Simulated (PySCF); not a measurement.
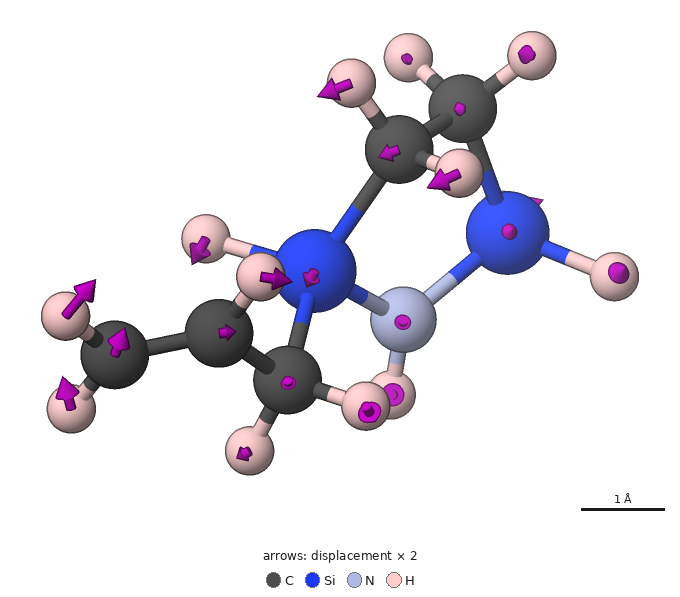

This is a relaxation of C$_{5}$H$_{13}$NSi$_{2}$. The starting structure is drawn; purple arrows show the displacements, 2 times their true length. The two geometries are superimposed by the best rigid fit.

The picture is a ball-and-stick view, seen from a free direction.

The start comes from GFN2-xTB. Its atoms were then displaced at random by about 0.01 Å.

Computed with PySCF, PBE0-D3(BJ)/def2-SVP geometry optimisation, gas phase. 

What did the optimiser do to the structure, and how much energy did it gain?

The largest move after the best rigid fit is that of an H atom, 0.32 Å. By element the largest moves are H 0.32 Å, C 0.20 Å, Si 0.13 Å, N 0.10 Å. Near-neighbour distances that change, for instance: C–Si 1.949 → 1.894 Å, C–H 1.046 → 1.095 Å, H–Si 1.456 → 1.498 Å, C–C 1.299 → 1.336 Å. Among the angles between lasting bonds that change: H–Si–H 112.2° → 106.6°, Si–C–H 111.2° → 106.9°, C–C–H 121.1° → 118.2°. After 9 geometry steps the energy has fallen by 30.5 kJ/mol. The run took 2.5 min on 1 thread of Intel(R) Xeon(R) Platinum 8488C (shared host).
